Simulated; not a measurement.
# Band structure of SnSiH₂

A single layer of SnSiH₂ with a hexagonal cell, 4.0 Å from its lowest to its highest nuclei, with a = 4.310 Å in the plane. The plot shows bands computed with PBE and spin–orbit coupling (a plane-wave cutoff of 420 eV and 6 × 6 × 1 k-points). Dots are the computed points. Zero is the top of the valence band.

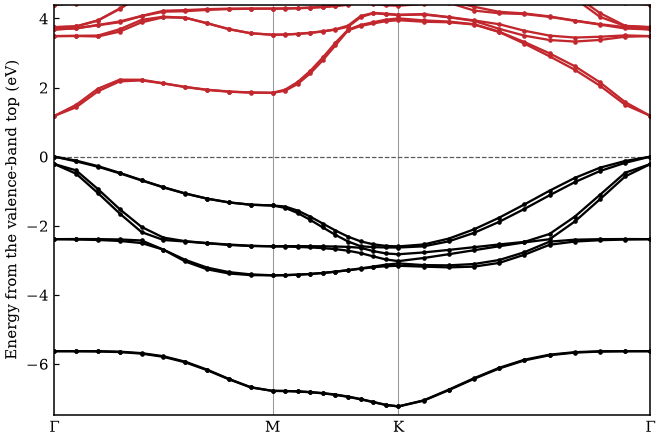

Both band edges lie at Γ on this path. The gap is 1.18 eV and direct on this path, to within 0.01 eV. PBE as a rule gives too small a gap, so the measured one is probably larger.

```
point  highest filled (eV)  lowest empty (eV)  difference (eV)
    Γ                 0.00               1.18             1.18
    M                −1.41               1.85             3.26
    K                −2.60               3.95             6.55
```

The run (SCF and bands, PBE, spin-orbit, SiSnH2, 4 atoms, k-mesh 6×6×1, cutoff 420 eV) took 46 s on 4 threads of Arm Neoverse N1, shared host.
